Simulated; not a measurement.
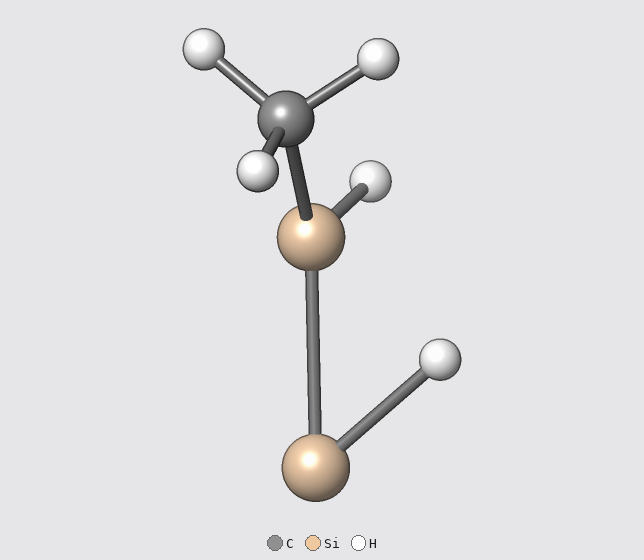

Charge +1, singlet. The geometry was computed by an optimisation with PBE0-D4/def2-TZVP. No frequency run is at hand to confirm it as a minimum. Properties computed with RKS PBE0-D4/def2-TZVPP.

Question: What is the dispersion correction?

Answer: −11.3 kJ/mol.

Question: Estimate the HOMO–LUMO gap.

Answer: 3.65 eV.

Question: Estimate the HOMO energy (Kohn–Sham orbital).

Answer: −12.63 eV.

Cost: the PBE0-D4/def2-TZVPP run behind this (8 atoms in its input) needed 2.5 s of wall time on 2 threads of Arm Neoverse V1. The host was shared, and the program was a development build.
